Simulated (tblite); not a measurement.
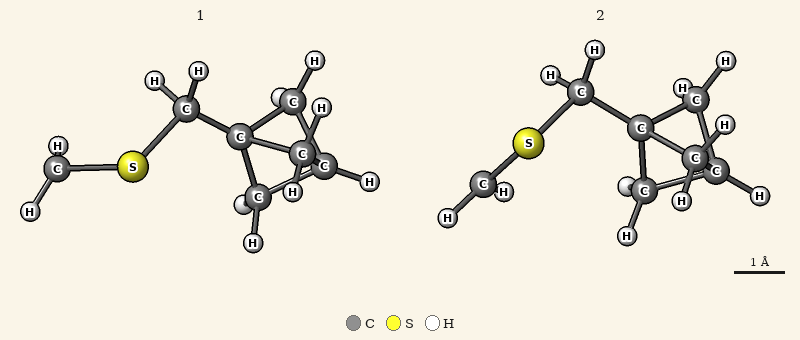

Two geometries of C₇H₁₁S (multiplicity 2), drawn at one scale. One is the start of a relaxation, the other its converged end. The picture is a ball-and-stick view, seen at a tilt.

Computed with tblite, GFN2-xTB geometry optimisation, gas phase. 

Which one is relaxed?

Structure 2 is the relaxed one. Over 113 geometry steps the energy falls by 1.463 eV. The atom that moves furthest after the best rigid fit is an H atom (1.32 Å). Largest moves by element: H 1.32 Å, C 0.63 Å, S 0.50 Å. Near-neighbour distances that change, for instance: C–C 1.362 → 1.500 Å, C–S 1.799 → 1.703 Å, C–C 1.469 → 1.537 Å, C–H 1.026 → 1.084 Å. Among the angles between lasting bonds that change: C–C–C 139.2° → 128.4°, C–C–H 106.7° → 116.8°, H–C–H 120.0° → 111.0°. Among other motions, torsion angles change about C–S by about 30°, C–S by about 20°.

Run time: the GFN2-xTB geometry optimisation behind this (19 atoms in its input) took 0.69 s (wall time) on one thread of Arm Neoverse V2, with a peak memory of 0.18 GiB. The host was shared, so the time is rough.
